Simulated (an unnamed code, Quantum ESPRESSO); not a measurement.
# 1T-SbSeBr, 1 layer: biaxial strain by an ASE script, part 2 of 2

Aim: band edges, gap and stiffness of 1T-SbSeBr, 1 layer under biaxial strain.

Quantum ESPRESSO 7.5; plane-wave DFT, PBE, GBRV ultrasoft pseudopotentials; geometry by the unnamed code with PAW datasets.

So far: The structure; Relaxation with the unnamed code.

## Step 3: Running the series

Under ESM bc1 levels count from the vacuum, or from the mean of the two vacuum levels where the sheet has a dipole, so band edges at unlike strains can be compared.

Level of this step: plane-wave DFT, PBE, GBRV ultrasoft pseudopotentials (Quantum ESPRESSO 7.5).

The input, run.py:

```python
import json
import numpy as np
from ase import Atoms
from ase.calculators.espresso import Espresso, EspressoProfile

profile = EspressoProfile(command='mpirun -n 4 pw.x -nk 4', pseudo_dir='../pseudo')
pseudopotentials = {'Br': 'br_pbe_v1.4.uspp.F.UPF', 'Sb': 'sb_pbe_v1.4.uspp.F.UPF', 'Se': 'se_pbe_v1.uspp.F.UPF'}
system = {'ecutwfc': 40, 'ecutrho': 200, 'occupations': 'smearing', 'smearing': 'fd', 'degauss': 0.002}


def calculator(name, kpts, **extra):
    data = dict(control=dict(tprnfor=True, verbosity='high', disk_io='none'),
                system=system | extra,
                electrons=dict(conv_thr=1e-09, mixing_beta=0.4, mixing_mode='plain',
                               electron_maxstep=100))
    return Espresso(profile=profile, directory=name, pseudopotentials=pseudopotentials, kpts=kpts, input_data=data)


def centre(atoms):
    z = atoms.positions[:, 2]
    atoms.positions[:, 2] -= (z.max() + z.min()) / 2  # ESM wants the slab about z = 0
    return atoms

sheet = Atoms(
    ['Br', 'Sb', 'Se'],
    scaled_positions=[
        [0.6666666667, 0.3333333333, 0.4023501378],
        [0.0000000000, 0.0000000000, 0.5077214106],
        [0.3333333333, 0.6666666667, 0.5932740356]],
    cell=[
        [4.077923287667, 0.000000000000, 0.000000000000],
        [-2.038961643834, 3.531585161804, 0.000000000000],
        [0.000000000000, 0.000000000000, 17.906900632900]],
    pbc=True)

rows = []
for strain in [-0.03, -0.015, 0.0, 0.015, 0.03]:
    atoms = sheet.copy()
    atoms.set_cell(sheet.cell.array * [[1 + strain], [1 + strain], [1]], scale_atoms=True)
    atoms = centre(atoms)
    atoms.calc = calculator(f's{strain:+.3f}', (12, 12, 1), assume_isolated='esm', esm_bc='bc1', nbnd=18)
    energy = atoms.get_potential_energy()
    levels = np.array([atoms.calc.get_eigenvalues(kpt=i) for i in range(len(atoms.calc.get_ibz_k_points()))])
    top, bottom = levels[:, 13].max(), levels[:, 14].min()
    direct = (levels[:, 14] - levels[:, 13]).min()
    rows.append([strain, energy, top, bottom, direct])
    print(f'strain {strain:+.3f}: E = {energy:.5f} eV, valence top {top:.3f}, conduction bottom {bottom:.3f}, '
          f'gap {bottom - top:.3f}, least direct gap {direct:.3f} eV')

x, energy, top, bottom, direct = np.array(rows).T
area = np.linalg.norm(np.cross(*sheet.cell[:2]))
stiffness = np.polyfit(x, energy, 2)[0] / area * 16.0218  # C11 + C12, heights clamped
print(f'valence and conduction edges move by {np.polyfit(x, top, 1)[0]:.2f} and {np.polyfit(x, bottom, 1)[0]:.2f} eV per unit biaxial strain')
print(f'C11 + C12 with clamped heights: {stiffness:.1f} N/m')
json.dump(dict(rows=rows, stiffness=stiffness), open('result.json', 'w'))
```

On the command line:

```console
OMP_NUM_THREADS=1 python run.py
```

The program printed:

```text
strain -0.030: E = -3748.23687 eV, valence top -5.764, conduction bottom -4.505, gap 1.259, least direct gap 1.753 eV
strain -0.015: E = -3748.28363 eV, valence top -5.901, conduction bottom -4.662, gap 1.239, least direct gap 1.707 eV
strain +0.000: E = -3748.29921 eV, valence top -6.026, conduction bottom -4.808, gap 1.218, least direct gap 1.657 eV
strain +0.015: E = -3748.28686 eV, valence top -6.139, conduction bottom -4.944, gap 1.195, least direct gap 1.602 eV
strain +0.030: E = -3748.24954 eV, valence top -6.242, conduction bottom -5.071, gap 1.171, least direct gap 1.542 eV
valence and conduction edges move by -7.97 and -9.43 eV per unit biaxial strain
C11 + C12 with clamped heights: 69.3 N/m
```

The input that ASE wrote for the first run, and its log:

```
&CONTROL
   verbosity        = 'high'
   tprnfor          = .true.
   disk_io          = 'none'
   pseudo_dir       = '../pseudo'
/
&SYSTEM
   nbnd             = 18
   ecutwfc          = 40
   ecutrho          = 200
   occupations      = 'smearing'
   degauss          = 0.002
   smearing         = 'fd'
   assume_isolated  = 'esm'
   esm_bc           = 'bc1'
   ntyp             = 3
   nat              = 3
   ibrav            = 0
/
&ELECTRONS
   electron_maxstep = 100
   conv_thr         = 1e-09
   mixing_mode      = 'plain'
   mixing_beta      = 0.4
/
&IONS
/
&CELL
/
&FCP
/
&RISM
/
ATOMIC_SPECIES
Br 79.904 br_pbe_v1.4.uspp.F.UPF
Sb 121.76 sb_pbe_v1.4.uspp.F.UPF
Se 78.971 se_pbe_v1.uspp.F.UPF

K_POINTS automatic
12 12 1  0 0 0

CELL_PARAMETERS angstrom
3.95558558903699 0.00000000000000 0.00000000000000
-1.97779279451898 3.42563760694988 0.00000000000000
0.00000000000000 0.00000000000000 17.90690063290000

ATOMIC_POSITIONS angstrom
Br 1.9777927947 1.1418792022 -1.7094276332  
Sb 0.0000000000 0.0000000000 0.1774452784  
Se -0.0000000002 2.2837584047 1.7094276332
```

```text
Program PWSCF v.7.5 starts
[citation notice left out]

     Parallel version (MPI & OpenMP), running on       4 processor cores
     Number of MPI processes:                 4
     Threads/MPI process:                     1

     MPI processes distributed on     1 nodes
[... 1 line left out ...]

Warning: card &CELL ignored
Warning: card &FCP ignored
Warning: card &RISM ignored

     Current dimensions of program PWSCF are:
     Max number of different atomic species (ntypx) = 10
     Max number of k-points (npk) =  40000
     Max angular momentum in pseudopotentials (lmaxx) =  4
     Message from routine setup:
     using ibrav=0 with symmetry is DISCOURAGED, use correct ibrav instead

     K-points division:     npool     =       4
     Subspace diagonalization in iterative solution of the eigenvalue problem:
     a serial algorithm will be used

     G-vector sticks info
     --------------------
     sticks:   dense  smooth     PW     G-vecs:    dense   smooth      PW
     Sum         769     613    187                78249    55733    9045

     Using Slab Decomposition

     bravais-lattice index     =            0
     lattice parameter (alat)  =       7.4750  a.u.
     unit-cell volume          =    1637.4545 (a.u.)^3
     number of atoms/cell      =            3
     number of atomic types    =            3
     number of electrons       =        28.00
     number of Kohn-Sham states=           18
     kinetic-energy cutoff     =      40.0000  Ry
     charge density cutoff     =     200.0000  Ry
     scf convergence threshold =      1.0E-09
     mixing beta               =       0.4000
     number of iterations used =            8  plain     mixing
     Exchange-correlation= SLA  PW   PBE  PBE
                           (   1   4   3   4   0   0   0)

     Effective Screening Medium Method
     =================================
     Boundary Conditions: Vacuum-Slab-Vacuum
     total charge in unit cell        =   0.0000
     grid points for fit at edges     =        4

[... 10 lines left out ...]
     PseudoPot. # 1 for Br read from file:
     ../pseudo/br_pbe_v1.4.uspp.F.UPF
     Pseudo is Ultrasoft + core correction, Zval =  7.0
     Generated by new atomic code, or converted to UPF format
     Using radial grid of  879 points,  6 beta functions with:
                l(1) =   0
                l(2) =   0
                l(3) =   1
                l(4) =   1
                l(5) =   2
                l(6) =   2
     Q(r) pseudized with  8 coefficients,  rinner =    1.100   1.100   1.100
                                                       1.100   1.100

     PseudoPot. # 2 for Sb read from file:
     ../pseudo/sb_pbe_v1.4.uspp.F.UPF
     Pseudo is Ultrasoft + core correction, Zval = 15.0
     Generated by new atomic code, or converted to UPF format
     Using radial grid of  891 points,  6 beta functions with:
                l(1) =   0
[... 442 lines left out ...]

          k = 0.0000 0.0000 0.0000 (  6999 PWs)   bands (ev):

   -34.8931 -34.8931 -34.8851 -34.8791 -34.8791 -20.6354 -19.1919 -13.6203
    -8.1998  -7.5471  -7.5471  -7.0604  -7.0604  -6.2578  -4.5050  -3.3550
    -3.3550  -0.7468

     occupation numbers
     1.0000   1.0000   1.0000   1.0000   1.0000   1.0000   1.0000   1.0000
     1.0000   1.0000   1.0000   1.0000   1.0000   1.0000   0.0000   0.0000
     0.0000   0.0000

[... 144 lines left out ...]

     the Fermi energy is    -5.1177 ev

!    total energy              =    -275.49035277 Ry
     estimated scf accuracy    <          5.0E-10 Ry
     smearing contrib. (-TS)   =      -0.00000000 Ry
     internal energy E=F+TS    =    -275.49035277 Ry

     The total energy is F=E-TS. E is the sum of the following terms:
     one-electron contribution =     479.37213870 Ry
     hartree contribution      =    -238.53137058 Ry
     xc contribution           =     -99.86101179 Ry
     ewald contribution        =    -416.47010909 Ry

     convergence has been achieved in  17 iterations

     negative rho (up, down):  2.704E-04 0.000E+00

     Forces acting on atoms (cartesian axes, Ry/au):

     atom    1 type  1   force =     0.00000000    0.00000000   -0.01248334
     atom    2 type  2   force =     0.00000000   -0.00000000   -0.00666433
     atom    3 type  3   force =     0.00000000    0.00000000    0.01917505
     The non-local contrib.  to forces
     atom    1 type  1   force =     0.00000000   -0.00000000   -0.01630022
     atom    2 type  2   force =    -0.00000000   -0.00000000    0.35891959
     atom    3 type  3   force =     0.00000000   -0.00000000   -0.29459978
     The ionic contribution  to forces
     atom    1 type  1   force =    -0.00000000    0.00000000  -35.86047872
     atom    2 type  2   force =    -0.00000000   -0.00000000    5.08876127
     atom    3 type  3   force =     0.00000000   -0.00000000   30.77171744
     The local contribution  to forces
     atom    1 type  1   force =    -0.00000000    0.00000000   35.88315847
     atom    2 type  2   force =    -0.00000000   -0.00000000   -5.45385222
     atom    3 type  3   force =     0.00000000   -0.00000000  -30.49079783
     The core correction contribution to forces
     atom    1 type  1   force =     0.00000000   -0.00000000   -0.01880912
     atom    2 type  2   force =    -0.00000000    0.00000000   -0.00058593
     atom    3 type  3   force =    -0.00000000    0.00000000    0.03286111
     The Hubbard contrib.    to forces
     atom    1 type  1   force =     0.00000000    0.00000000    0.00000000
     atom    2 type  2   force =     0.00000000    0.00000000    0.00000000
     atom    3 type  3   force =     0.00000000    0.00000000    0.00000000
     The SCF correction term to forces
     atom    1 type  1   force =    -0.00000000    0.00000000   -0.00005376
     atom    2 type  2   force =     0.00000000   -0.00000000    0.00009296
     atom    3 type  3   force =    -0.00000000    0.00000000   -0.00000589

     Total force =     0.023831     Total SCF correction =     0.000108
     Message from routine punch:
     Nothing written, as per user request (disk_io='none')

[... 1 line left out ...]

[... 1 line left out ...]

[... 1 line left out ...]

[... 3 lines left out ...]

[... 1 line left out ...]

[... 2 lines left out ...]

[... 1 line left out ...]

[... 1 line left out ...]

=------------------------------------------------------------------------------=
   JOB DONE.
=------------------------------------------------------------------------------=
```

Numbers from this step:

```
biaxial stiffness : 69.25 N/m
```

The band edge from the vacuum level by biaxial strain:

| biaxial strain (%) | valence top (eV) | conduction bottom (eV) |
| --- | --- | --- |
| -3.00 | -5.76 | -4.50 |
| -1.50 | -5.90 | -4.66 |
| 0.00 | -6.03 | -4.81 |
| 1.50 | -6.14 | -4.94 |
| 3.00 | -6.24 | -5.07 |

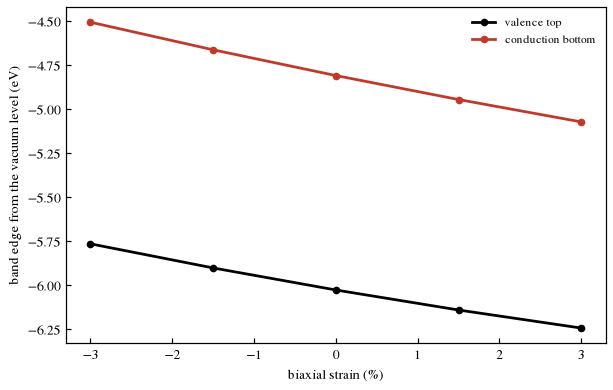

Band edge from the vacuum level, plotted against biaxial strain.

The gap by biaxial strain:

| biaxial strain (%) | on the mesh (eV) | least direct (eV) |
| --- | --- | --- |
| -3.00 | 1.26 | 1.75 |
| -1.50 | 1.24 | 1.71 |
| 0.00 | 1.22 | 1.66 |
| 1.50 | 1.20 | 1.60 |
| 3.00 | 1.17 | 1.54 |

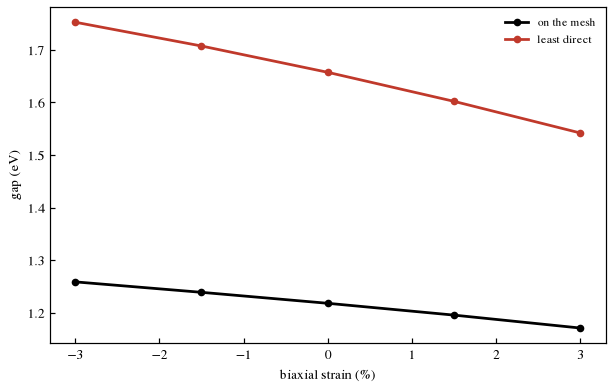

Gap, plotted against biaxial strain.

The energy over the lowest by biaxial strain:

| biaxial strain (%) | energy over the lowest (meV) |
| --- | --- |
| -3.00 | 62.3 |
| -1.50 | 15.6 |
| 0.00 | 0 |
| 1.50 | 12.4 |
| 3.00 | 49.7 |

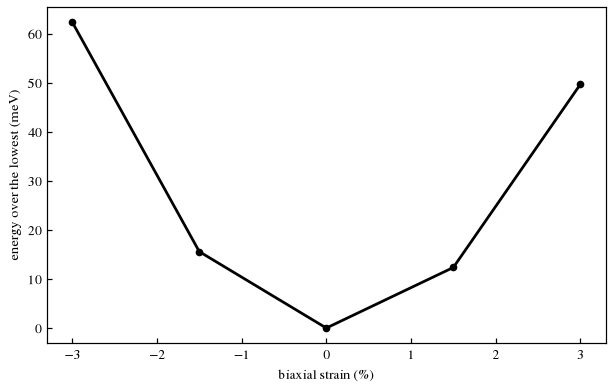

Energy over the lowest, plotted against biaxial strain.

## Step 4: Running the series: PBE, SSSP efficiency

Level of this step: plane-wave DFT, PBE, SSSP efficiency pseudopotentials (Quantum ESPRESSO 7.5).

run.py, as its differences from the input of step 3:

```diff
@@ -6,4 +6,4 @@
 profile = EspressoProfile(command='mpirun -n 4 pw.x -nk 4', pseudo_dir='../pseudo')
-pseudopotentials = {'Br': 'br_pbe_v1.4.uspp.F.UPF', 'Sb': 'sb_pbe_v1.4.uspp.F.UPF', 'Se': 'se_pbe_v1.uspp.F.UPF'}
-system = {'ecutwfc': 40, 'ecutrho': 200, 'occupations': 'smearing', 'smearing': 'fd', 'degauss': 0.002}
+pseudopotentials = {'Br': 'br_pbe_v1.4.uspp.F.UPF', 'Sb': 'sb_pbe_v1.4.uspp.F.UPF', 'Se': 'Se_pbe_v1.uspp.F.UPF'}
+system = {'ecutwfc': 45, 'ecutrho': 360, 'occupations': 'smearing', 'smearing': 'fd', 'degauss': 0.002}
```

On the command line:

```console
OMP_NUM_THREADS=1 python run.py
```

The program printed:

```text
strain -0.030: E = -3748.24294 eV, valence top -5.764, conduction bottom -4.505, gap 1.259, least direct gap 1.753 eV
strain -0.015: E = -3748.28971 eV, valence top -5.901, conduction bottom -4.662, gap 1.239, least direct gap 1.708 eV
strain +0.000: E = -3748.30530 eV, valence top -6.026, conduction bottom -4.808, gap 1.218, least direct gap 1.657 eV
strain +0.015: E = -3748.29296 eV, valence top -6.140, conduction bottom -4.944, gap 1.195, least direct gap 1.602 eV
strain +0.030: E = -3748.25564 eV, valence top -6.242, conduction bottom -5.071, gap 1.171, least direct gap 1.542 eV
valence and conduction edges move by -7.97 and -9.43 eV per unit biaxial strain
C11 + C12 with clamped heights: 69.3 N/m
```

Numbers from this step:

- biaxial stiffness: 69.26 N/m

The band edge from the vacuum level by biaxial strain:

| biaxial strain (%) | valence top (eV) | conduction bottom (eV) |
| --- | --- | --- |
| -3.00 | -5.76 | -4.51 |
| -1.50 | -5.90 | -4.66 |
| 0.00 | -6.03 | -4.81 |
| 1.50 | -6.14 | -4.94 |
| 3.00 | -6.24 | -5.07 |

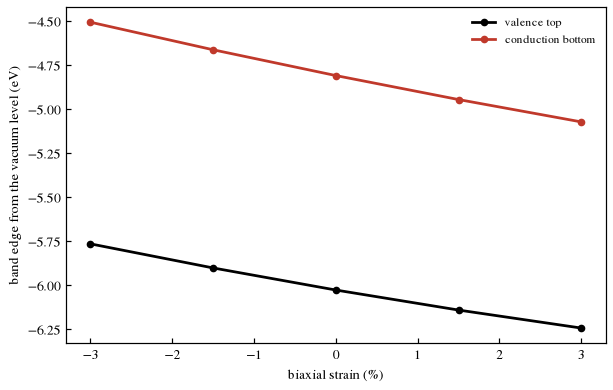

Band edge from the vacuum level, plotted against biaxial strain.

Gap against biaxial strain:

| biaxial strain (%) | on the mesh (eV) | least direct (eV) |
| --- | --- | --- |
| -3.00 | 1.26 | 1.75 |
| -1.50 | 1.24 | 1.71 |
| 0.00 | 1.22 | 1.66 |
| 1.50 | 1.20 | 1.60 |
| 3.00 | 1.17 | 1.54 |

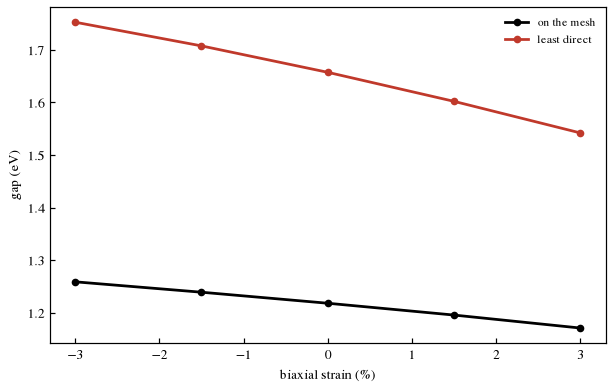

Gap against biaxial strain.

The energy over the lowest by biaxial strain:

| biaxial strain (%) | energy over the lowest (meV) |
| --- | --- |
| -3.00 | 62.4 |
| -1.50 | 15.6 |
| 0.00 | 0 |
| 1.50 | 12.3 |
| 3.00 | 49.7 |

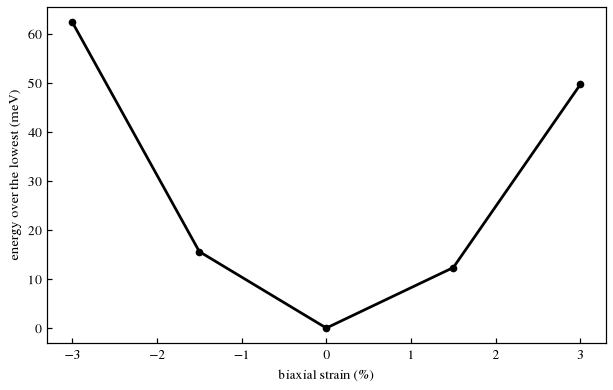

Energy over the lowest against biaxial strain.

## Step 5: A check by hand

Under equal strain ε in the plane, E = A (C11 + C12) ε². From the points at ±1.5 %: d²E/dε² = (15.58 + 12.35 − 2 × 0.00) meV / 0.015² = 124 eV, and 124/(2 × 14.402 Å²) × 16.02 = 69 N/m.

## Step 6: What came out

| Quantity | Value |
| --- | --- |
| C11 + C12, heights clamped, PBE, GBRV ultrasoft | 69 N/m |
| gap on the mesh at zero strain, PBE, GBRV ultrasoft | 1.22 eV |
| valence top below the mean of the two vacuum levels at zero strain, PBE, GBRV ultrasoft | 6.03 eV |
| shift of the valence top per unit biaxial strain, PBE, GBRV ultrasoft | -8.0 eV |
| shift of the conduction bottom per unit biaxial strain, PBE, GBRV ultrasoft | -9.4 eV |
| C11 + C12, heights clamped, PBE, SSSP efficiency | 69 N/m |
| gap on the mesh at zero strain, PBE, SSSP efficiency | 1.22 eV |
| valence top below the mean of the two vacuum levels at zero strain, PBE, SSSP efficiency | 6.03 eV |
| shift of the valence top per unit biaxial strain, PBE, SSSP efficiency | -8.0 eV |
| shift of the conduction bottom per unit biaxial strain, PBE, SSSP efficiency | -9.4 eV |

**Reading.** The sheet's biaxial stiffness comes to 69 N/m and its gap at zero strain to 1.22 eV (PBE, GBRV ultrasoft). From −3 % to +3 % the gap on the mesh goes from 1.26 to 1.17 eV; it is indirect at every strain. Heights are clamped under strain, which makes a sheet with several atomic planes too stiff. Semilocal gaps are too small. The sheet carries a dipole, so the two faces have unlike vacuum levels and the zero lies between them. Spin-orbit coupling is left out; depending on the atoms that carry the levels of interest, it can split and shift them by tens to hundreds of meV.

[Logs are printed without paths, hosts, clocks, repeated set-up lines and the standing remarks that a program may print on its own settings, such as how far it seeks lower states.]

[Hosts, paths, dates, database ids (printed as entryN), source tags and the programs' standing remarks are cut or masked in the printed files.]

[Maps of the electrostatic potential energy from the unnamed code leave out the sawtooth potential of an applied field or a dipole correction, so their vacuum need not be flat; planar profiles and work functions include it.]
